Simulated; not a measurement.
# Simulated STM of Au(100)-(3x1)-Sb, bridge site, part 2 of 3

What would an STM show on Au(100)-(3x1)-Sb, bridge site at several biases?

Plane-wave DFT, r2SCAN, built-in PAW (the session's first sound run).

So far. Step 2 (Relaxation): The work function of the upper face is 4.41 eV.

### 3. Band densities for the images

This step: plane-wave DFT, r2SCAN, built-in PAW; Tersoff-Hamann images.

In the Tersoff-Hamann model the current follows the density of the states between the Fermi level and the bias, at the tip's place. That density is a faint tail, so the mesh is dense, empty bands are added and converged tightly, and narrow windows give the spectrum.

Input file input.yaml:

```yaml
crystal:
  lattice:
    - [8.6549870017, 0.0, 0.0]
    - [0.0, 2.8849956672, 0.0]
    - [0.0, 0.0, 25.5250363823]
  atoms:
    - { symbol: Au, position: [0.1666666667, 0.5, 0.3330063814] }
    - { symbol: Au, position: [0.5000000017, 0.5, 0.3330063814] }
    - { symbol: Au, position: [0.8333333317, 0.5, 0.3330063814] }
    - { symbol: Au, position: [1.7e-09, 0.0, 0.4129279129] }
    - { symbol: Au, position: [0.3333333317, 0.0, 0.4129279129] }
    - { symbol: Au, position: [0.6666666667, 0.0, 0.4129279129] }
    - { symbol: Au, position: [0.1666666667, 0.5, 0.4969421451] }
    - { symbol: Au, position: [0.4965963457, 0.5, 0.4947230568] }
    - { symbol: Au, position: [0.8367369876, 0.5, 0.4947230568] }
    - { symbol: Au, position: [-0.0152222705, 0.0, 0.5803627004] }
    - { symbol: Au, position: [0.3485556038, 0.0, 0.5803627004] }
    - { symbol: Au, position: [0.6666666667, 0.0, 0.5751118615] }
    - { symbol: Sb, position: [0.1666666667, 0.0, 0.6640719593] }
kpoints:
  mp_grid: { grid: [8, 20, 1] }
hamiltonian:
  xc: r2scan
scf:
  occupations: { method: fermi_dirac, width: 0.05 }
  convergence: { dr2_threshold: 1.0e-09 }
  n_extra_bands: 26
efield:
  axis: 3
  dipole_correction: true
  ramp_position: 0.97
  ramp_width: 0.06
output:
  band_densities:
    - { e_range: [-0.1, 0] }
    - { e_range: [-0.5, 0] }
    - { e_range: [-1.0, 0] }
    - { e_range: [0, 0.1] }
    - { e_range: [0, 0.5] }
    - { e_range: [0, 1.0] }
    - { e_range: [-2.0, -1.8] }
    - { e_range: [-1.8, -1.6] }
    - { e_range: [-1.6, -1.4] }
    - { e_range: [-1.4, -1.2] }
    - { e_range: [-1.2, -1.0] }
    - { e_range: [-1.0, -0.8] }
    - { e_range: [-0.8, -0.6] }
    - { e_range: [-0.6, -0.4] }
    - { e_range: [-0.4, -0.2] }
    - { e_range: [-0.2, 0.0] }
    - { e_range: [0.0, 0.2] }
    - { e_range: [0.2, 0.4] }
    - { e_range: [0.4, 0.6] }
    - { e_range: [0.6, 0.8] }
    - { e_range: [0.8, 1.0] }
    - { e_range: [1.0, 1.2] }
    - { e_range: [1.2, 1.4] }
    - { e_range: [1.4, 1.6] }
    - { e_range: [1.6, 1.8] }
    - { e_range: [1.8, 2.0] }
  band_residual_tolerance: 0.0001
  dos: { projected: true, e_range: [-5, 4] }
  write_potential: true
  write_density: true
  volumetric_format: npy
```

Started as:

```console
$ dft run input.yaml --threads 4 --pin off --max-ram 12288MiB --backend cpu --events-out ev --progress --plain --runs-dir out
```

Numbers of over 12 decimals in the logs are rounded to 6 here.

The program printed:

```text
[...]
Crystal: 13 atoms, lattice volume = 637.350 Å³
Basis set: ecut = 500 eV, 16233 PW (Γ), exchange–correlation on 256×96×768 points (64 copies of the dense FFT grid, shifted against one another)
Bands: 148, of which v1, the nominal top of the filled ones, is band 122 counted from 1 (121 counted from 0)
Symmetry: 4 space group operations
[...]
k-points: 55 of 160
[...]
SCF iter   1: F=—  HF=-164458.492380 eV  |F-HF|=—  |Δ(HF+E_count)|=         —  Δρ=8.79e-3  dr2=1.43e0  dr2_τ=5.26e-2  ethr=1.77e-3  p=0.037 e·Å  D=1.06e-2 V/Å  ΔV_dip=-0.27 eV  dr2_dipole=5.08e-1  V_vac-E_F(+/−)=4.58/4.85 eV  ⟨swp⟩=7.2  Hψ=33720  notcnv=0  defer=465
[...]
SCF iter  13: F=-164458.423307 eV  HF=-164458.423307 eV  |F-HF|=2.33e-10  |Δ(HF+E_count)|=  6.98e-10  Δρ=5.33e-8  dr2=3.03e-10  dr2_τ=2.14e-12  ethr=1.00e-12  p=0.096 e·Å  D=2.74e-2 V/Å  ΔV_dip=-0.70 eV  dr2_dipole=9.52e-11  V_vac-E_F(+/−)=4.41/5.10 eV  ⟨swp⟩=8.7  Hψ=22686  notcnv=0
SCF 1 converged in 13 iterations: F = -164458.423307 eV  dr2 = 3.03e-10
[...]
SCF converged after 13 iterations
[...]
Free energy (F): -164458.423307 eV
[...]
Internal energy: -164458.385405 eV  (E = F + TS)
E sigma→0 (E₀):  -164458.404356 eV
Entropy (-TS):   -0.037902 eV (-2.916 meV/atom)
Fermi energy:    3.965981 eV
Dipole field:    D = 0.027352 V/Å  (p = 0.096339 e·Å, saw-weighted, corrected)
Work function:   Φ+ = 4.4067 eV   Φ− = 5.1049 eV
[...]
--- Band table (eV; the first three rows and the last of 55) ---
  k-point 0: bands = [... 118 lower, 1.8462, 1.8965, 1.9791, 2.1927, 2.5716, 3.4128, 3.9970, 4.8631, ... 22 higher]
  k-point 1: bands = [... 118 lower, 1.8615, 1.9203, 1.9327, 2.2776, 2.7047, 3.5214, 4.0817, 4.9953, ... 22 higher]
  k-point 2: bands = [... 118 lower, 1.8164, 1.9699, 1.9917, 2.5147, 3.0102, 3.8004, 4.3068, 5.3241, ... 22 higher]
  k-point 54: bands = [... 118 lower, 4.4179, 4.7368, 4.7430, 5.0233, 5.3349, 5.3859, 5.4776, 6.4137, ... 22 higher]
--- Band densities, each state counted as filled ---
  window                                       electrons  max residual (eV)  cut levels
  e_range: [-0.1, 0]                            0.475000             1.2e-6           0
  e_range: [-0.5, 0]                            1.925000             2.1e-6           0
  e_range: [-1, 0]                              3.975000             2.1e-6           0
  e_range: [0, 0.1]                             0.437500             2.9e-6           0
  e_range: [0, 0.5]                             2.037500             7.6e-6           0
  e_range: [0, 1]                               3.937500             9.0e-6           0
  e_range: [-2, -1.8]                           2.100000             1.3e-6           0
  e_range: [-1.8, -1.6]                         1.362500             1.4e-6           0
  e_range: [-1.6, -1.4]                         1.125000             1.4e-6           0
  e_range: [-1.4, -1.2]                         0.900000             1.9e-6           0
  e_range: [-1.2, -1]                           0.750000             1.9e-6           0
  e_range: [-1, -0.8]                           0.662500             1.5e-6           0
  e_range: [-0.8, -0.6]                         0.850000             2.1e-6           0
  e_range: [-0.6, -0.4]                         0.812500             2.1e-6           0
  e_range: [-0.4, -0.2]                         0.625000             1.6e-6           0
  e_range: [-0.2, 0]                            1.025000             1.6e-6           0
  e_range: [0, 0.2]                             0.887500             4.8e-6           0
  e_range: [0.2, 0.4]                           0.812500             7.6e-6           0
  e_range: [0.4, 0.6]                           0.850000             9.0e-6           0
  e_range: [0.6, 0.8]                           0.862500             7.2e-6           0
  e_range: [0.8, 1]                             0.525000             9.0e-6           0
  e_range: [1, 1.2]                             1.187500             1.2e-5           0
  e_range: [1.2, 1.4]                           0.687500             1.0e-5           0
  e_range: [1.4, 1.6]                           0.662500             9.7e-6           0
  e_range: [1.6, 1.8]                           0.787500             1.2e-5           0
  e_range: [1.8, 2]                             0.837500             3.1e-5           0
```

Elapsed: 11 min, on 4 threads of Arm Neoverse V1, shared host; peak memory 7.7 GiB.

This step gave:

| Quantity | Value |
| --- | --- |
| energy at zero smearing | -164458.4044 eV |
| work function, upper face | 4.407 eV |
| work function, lower face | 5.105 eV |
| dipole along the normal | 0.09634 e·Å |
| decay constant at -0.1 V | 1.296 Å⁻¹ |
| decay constant at -0.5 V | 1.243 Å⁻¹ |
| decay constant at -1 V | 1.260 Å⁻¹ |
| decay constant at +0.1 V | 1.241 Å⁻¹ |
| decay constant at +0.5 V | 1.207 Å⁻¹ |
| decay constant at +1 V | 1.202 Å⁻¹ |
| step between the vacuum levels | -0.6982 eV |

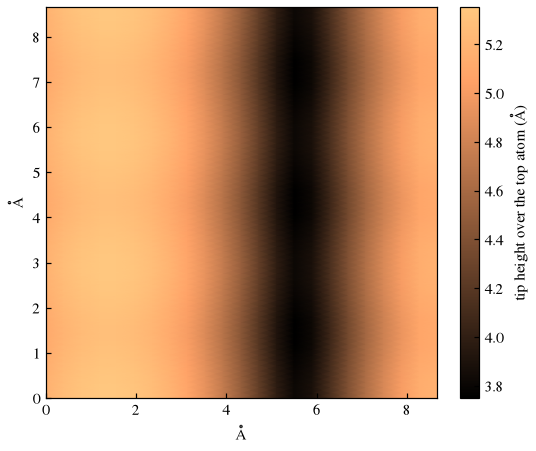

Tip height over the top atom over a1 and a2. Constant current at the density 6.080e-08 e/Å^3, sample bias +0.1 V. The cell is repeated, with its origin at the lower left corner.

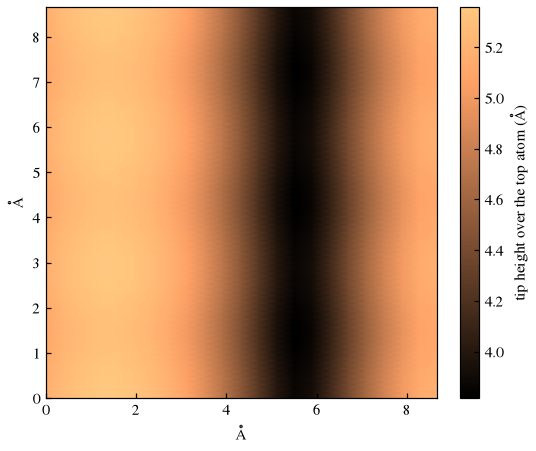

Tip height over the top atom over a1 and a2. Constant current at the density 8.618e-07 e/Å^3, sample bias +1 V. The cell is repeated, with its origin at the lower left corner.

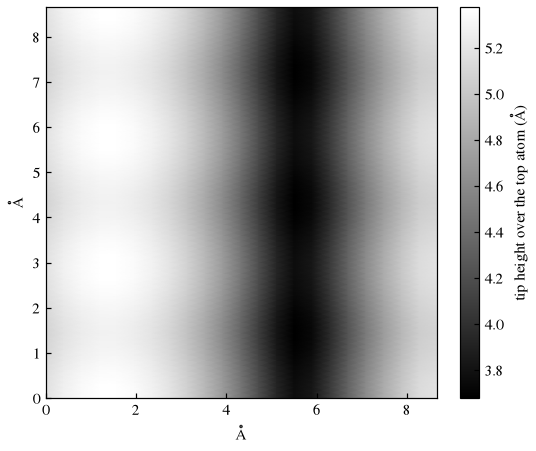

Tip height over the top atom over a1 and a2. Constant current at the density 5.076e-08 e/Å^3, sample bias -0.1 V. The cell is repeated, with its origin at the lower left corner.

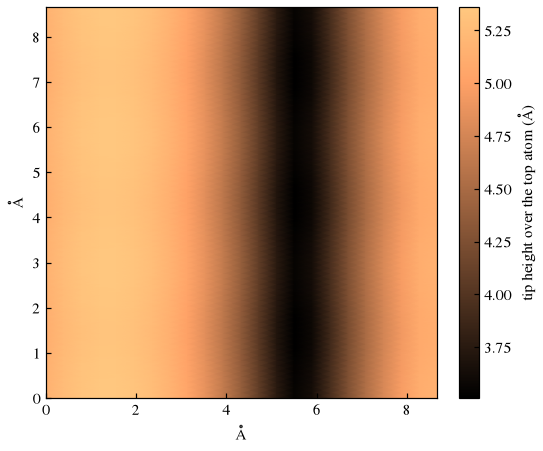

Tip height over the top atom over a1 and a2. Constant current at the density 5.737e-07 e/Å^3, sample bias -1 V. The cell is repeated, with its origin at the lower left corner.

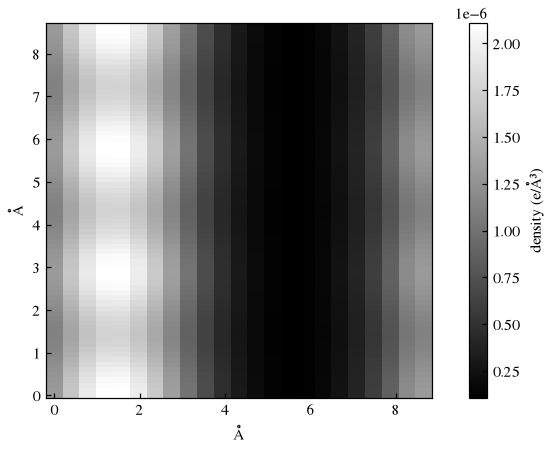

Density over a1 and a2. Constant height 5 Å over the top atom, sample bias +1 V. The cell is repeated, with its origin at the lower left corner.

Table of local density of states 4 A over the top atom by energy, zero at the Fermi level; values in e/(Å³ eV):

```
energy (eV)  mean over the cell  over Sb (atom 13)  over Au (atom 10)
      -1.90              2.1e-6             6.3e-6             3.1e-6
      -1.70              2.5e-6             6.6e-6             3.6e-6
      -1.50              3.3e-6             8.5e-6             4.7e-6
      -1.30              6.8e-6             2.0e-5             9.3e-6
      -1.10              3.1e-6             8.5e-6             4.9e-6
      -0.90              5.4e-6             1.6e-5             7.8e-6
      -0.70              4.7e-6             1.5e-5             7.5e-6
      -0.50              7.8e-6             2.2e-5             1.1e-5
      -0.30              7.6e-6             2.3e-5             1.1e-5
      -0.10              9.8e-6             3.3e-5             1.6e-5
      -0.05              6.6e-6             2.3e-5             1.1e-5
       0.05              7.0e-6             2.1e-5             1.2e-5
       0.10              9.9e-6             2.8e-5             1.6e-5
       0.30              1.0e-5             3.1e-5             1.5e-5
       0.50              9.6e-6             3.4e-5             1.7e-5
       0.70              1.1e-5             2.9e-5             1.7e-5
       0.90              6.1e-6             1.9e-5             9.6e-6
       1.10              2.7e-5             8.2e-5             4.4e-5
       1.30              2.2e-5             6.5e-5             3.4e-5
       1.50              2.2e-5             5.6e-5             3.2e-5
       1.70              1.5e-5             4.6e-5             2.5e-5
       1.90              5.1e-5             1.2e-4             7.3e-5
```

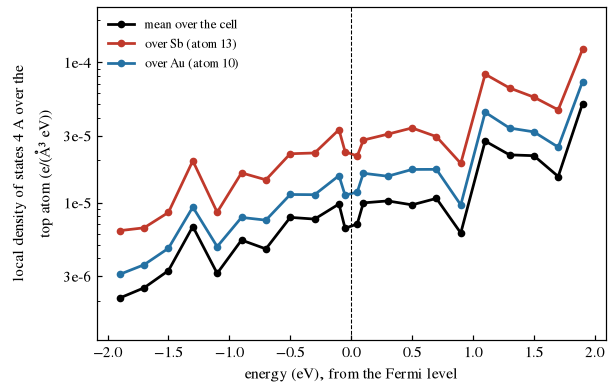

Local density of states 4 A over the top atom, plotted against energy.

States from 0 to 0.5 eV. Planar mean of the window's density against height over the top atom:

```
height over the top atom (Å)  planar mean of the window's density (e/Å³)
                        1.50                                     0.00174
                        1.75                                     0.00104
                        2.00                                      5.9e-4
                        2.25                                      3.3e-4
                        2.50                                      1.8e-4
                        2.75                                      1.0e-4
                        3.00                                      5.4e-5
                        3.25                                      3.0e-5
                        3.50                                      1.6e-5
                        3.75                                      8.8e-6
                        4.00                                      4.8e-6
                        4.25                                      2.6e-6
                        4.50                                      1.4e-6
                        4.75                                      7.9e-7
                        5.00                                      4.4e-7
                        5.25                                      2.4e-7
                        5.50                                      1.3e-7
                        5.75                                      7.5e-8
                        6.00                                      4.2e-8
                        6.25                                      2.3e-8
                        6.50                                      1.3e-8
                        6.75                                      7.4e-9
                        7.00                                      4.2e-9
```

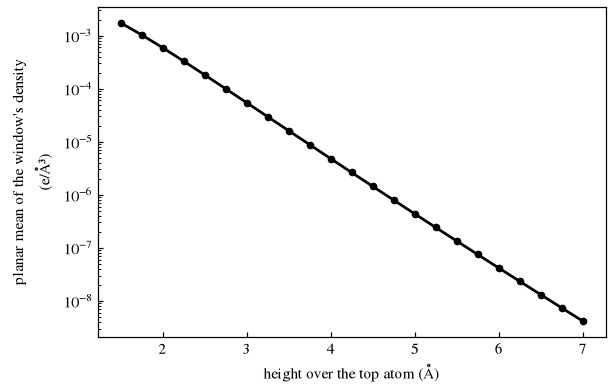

Planar mean of the window's density against height over the top atom.

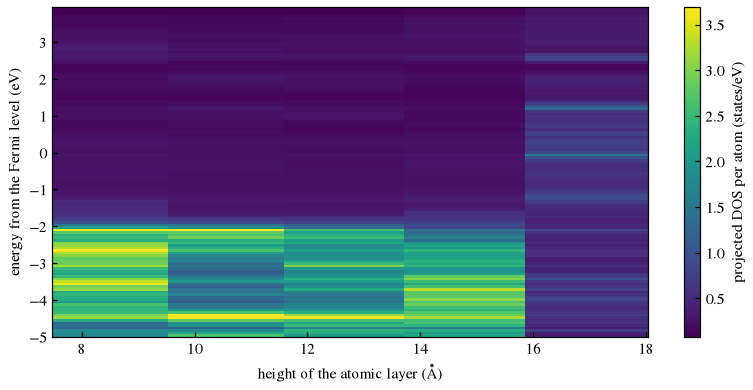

Projected DOS per atom over height of the atomic layer and energy from the Fermi level. Layers: Au3 Au3 Au3 Au3 Sb from below.

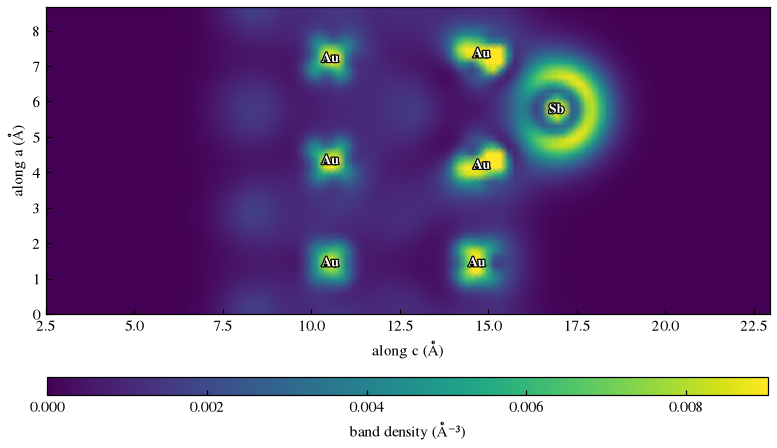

Band density in the ca plane at fractional y = 0.000, with atoms of Au and Sb within 0.2 Å of it. The map starts off the cell's origin, so that atoms lie inside it. The far vacuum is left out of the map.

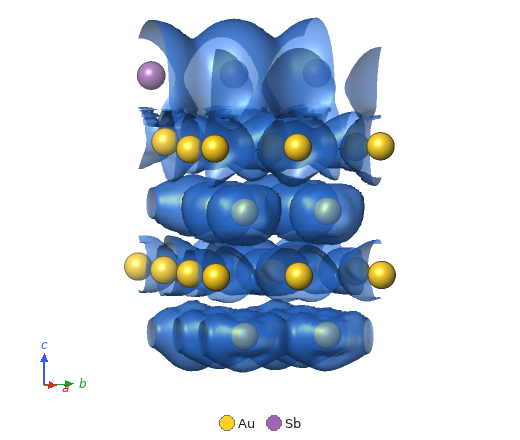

Surface of band density = 0.0013 Å⁻³, which holds about 70 % of the integral of its size. 1×2×1 cells are drawn.

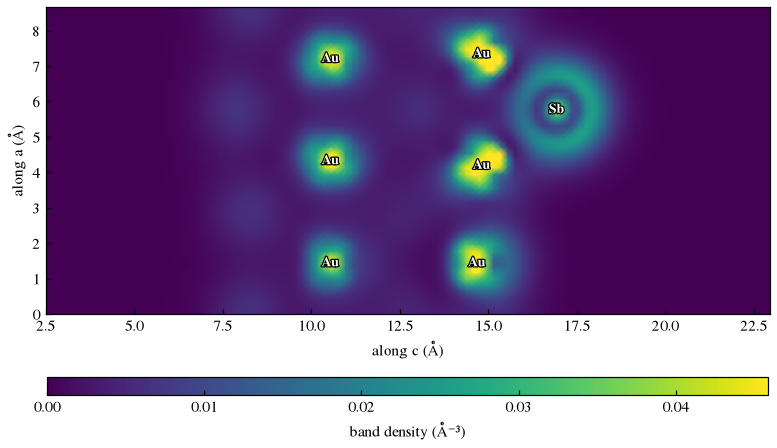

Band density in the ca plane at fractional y = 0.000, with atoms of Au and Sb within 0.2 Å of it. The map starts off the cell's origin, so that atoms lie inside it. The far vacuum is left out of the map.

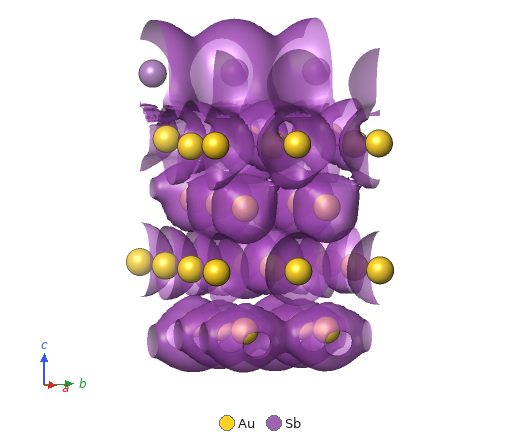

Surface of band density = 0.0052 Å⁻³, which holds about 70 % of the integral of its size. 1×2×1 cells are drawn.

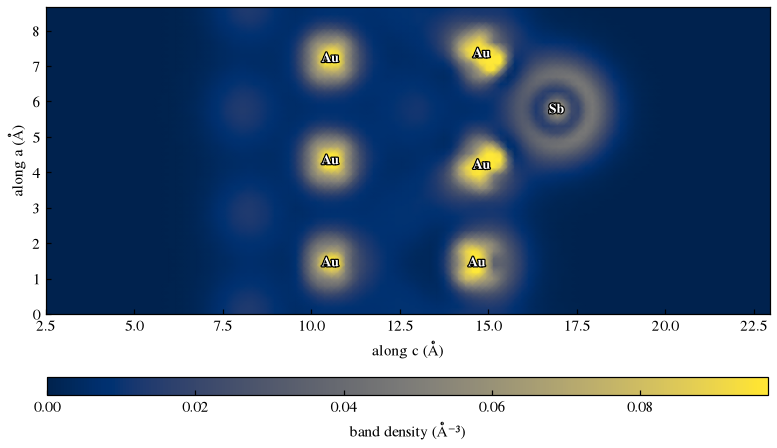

Band density in the ca plane at fractional y = 0.000, with atoms of Au and Sb within 0.2 Å of it. The map starts off the cell's origin, so that atoms lie inside it. The far vacuum is left out of the map.

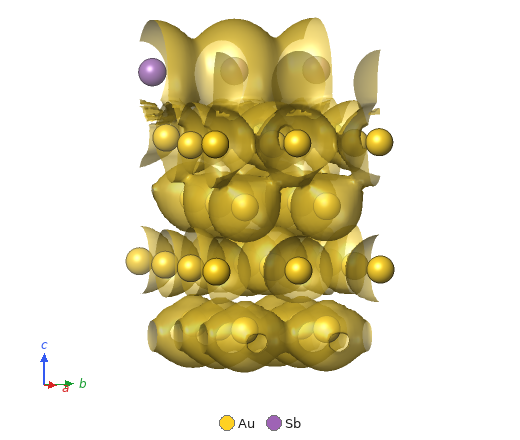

Surface of band density = 0.011 Å⁻³, which holds about 70 % of the integral of its size. 1×2×1 cells are drawn.

By hand: a state at energy E under a flat barrier decays with κ = 0.512 √(barrier in eV) Å⁻¹. For the window at +0.1 V the mean barrier is 4.41 − (+0.05) = 4.36 eV, so κ = 1.07 Å⁻¹ for states at the zone centre; the fit gives 1.24 Å⁻¹. It is larger, as for states with momentum along the surface, which decay faster.

Over the biases and setpoints the corrugation runs from 1.5 to 1.9 Å.

[end of part 2 of 3]

[Logs are printed without paths, hosts, clocks, repeated set-up lines and the standing remarks that a program may print on its own settings, such as how far it seeks lower states.]

[Hosts, paths, dates, database ids (printed as entryN), source tags and the programs' standing remarks are cut or masked in the printed files.]
